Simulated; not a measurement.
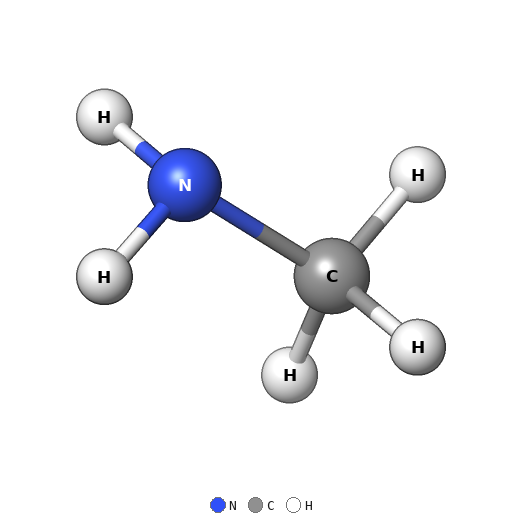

A ball-and-stick model of a molecule. Every bond is drawn as one stick, whatever its order.

Identify the structure.

The molecule is CH5N. This geometry has Cs symmetry. Coordination: 1 N trigonal pyramidal; 1 C tetrahedral.

More results for the same structure follow; atom numbers are the same in all pictures, views and colours differ. Computed geometry: PBE0-D4/def2-TZVP optimisation.

Shape

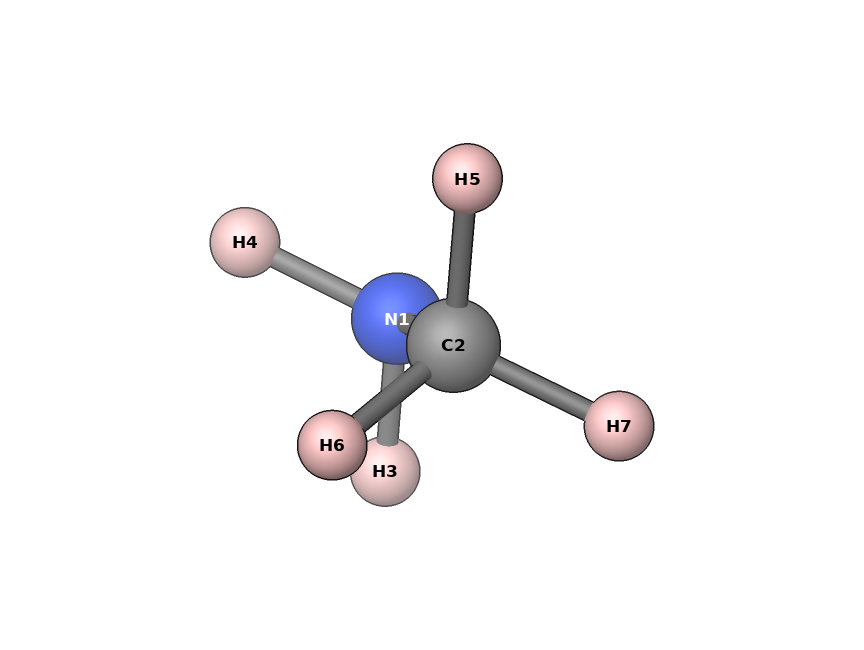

N1 lies behind C2. The molecule seen a little off the C2–N1 bond, C2 in front. Distant atoms are faded towards the background colour.

What is the torsion angle H5–C2–N1–H3? The sign is positive where the front bond must turn clockwise to cover the back bond.

179°, antiperiplanar (anti).

Charges

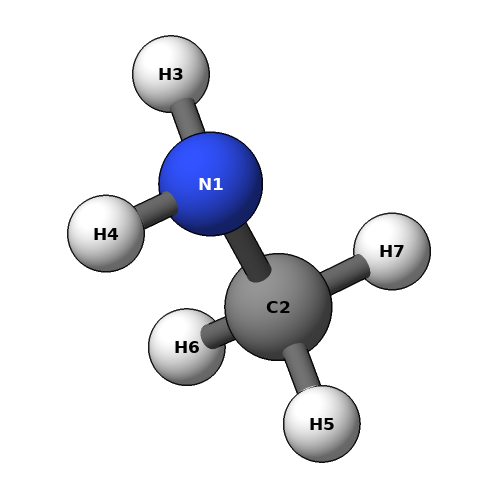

The questions are on Mulliken charges. Properties computed with RKS PBE0-D4/def2-TZVP.

List the Mulliken charges.

```
atom  value (e)
  N1      −0.52
  C2      −0.27
  H3       0.22
  H4       0.22
  H5       0.12
  H6       0.10
  H7       0.12
```

Electronic properties

Level of theory: RKS r2SCAN-D4/def2-TZVPP.

Estimate the dispersion correction.

−1.3 kJ/mol.

Dipole moment

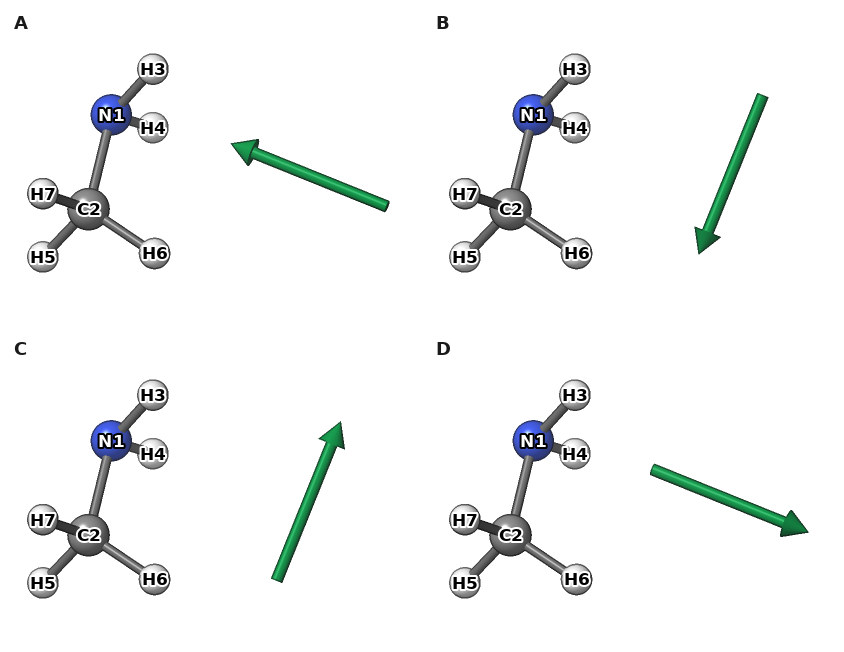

The same molecule four times, each with an arrow. Method: RKS PBE0-D4/def2-TZVP.

Which arrow points along the dipole moment, from the negative to the positive end?

D. The dipole moment is 1.35 D; it points from the side of N1, H5, H7 to the side of H6 (the outermost atoms at the two ends).

Thermal motion

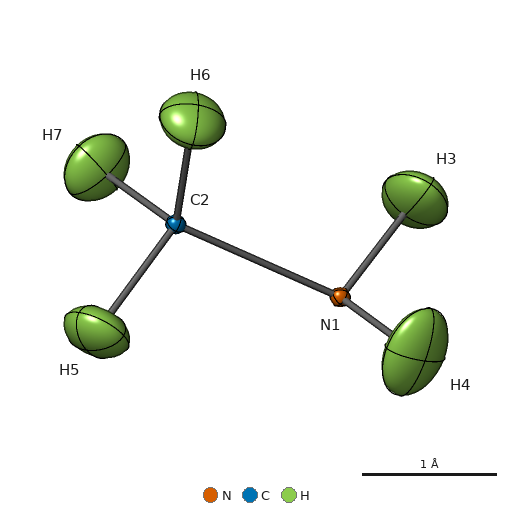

Displacement ellipsoids at the 50 % level, enlarged 1.5 times, from the internal vibrations of the free molecule (harmonic, no overall translation or rotation; no half-axis is drawn under 0.075 Å). Vibrations computed with RKS PBE0-D4/def2-TZVP. Temperature: 100 K.

Which atom moves most?

H3, H4, with U_eq = 0.0137 Å².

Does H3 move more along its bond or across it?

Across it: the root-mean-square amplitude is 0.068 Å along the bond and up to 0.156 Å across, since bending and torsion are softer than stretching.

Give the displacement parameters, one line for each set of equivalent atoms.

```
  atom  U_eq (Å²)   rms amplitudes (Å)
    N1    0.00035  0.015, 0.015, 0.025
    C2    0.00044  0.017, 0.017, 0.027
H3, H4     0.0137  0.067, 0.112, 0.156
H5, H7     0.0104  0.072, 0.108, 0.120
    H6     0.0098  0.073, 0.109, 0.111
```

Mulliken values depend strongly on the basis set and can even reverse the polarity of a bond.

Wall-clock times with 7 atoms in the input: r2SCAN-D4/def2-TZVPP, 0.9 s; PBE0-D4/def2-TZVP relaxation, 2.8 s; PBE0-D4/def2-TZVP vibrational analysis, 12 s. They ran on 4 threads of Arm Neoverse V2. Launch command: `dft run in.yaml --threads 4 --pin off --events-out ev --progress --plain --max-ram 9574MiB`. This isn't a like-for-like benchmark. The hosts were shared, so the times are rough. The program was a development build.
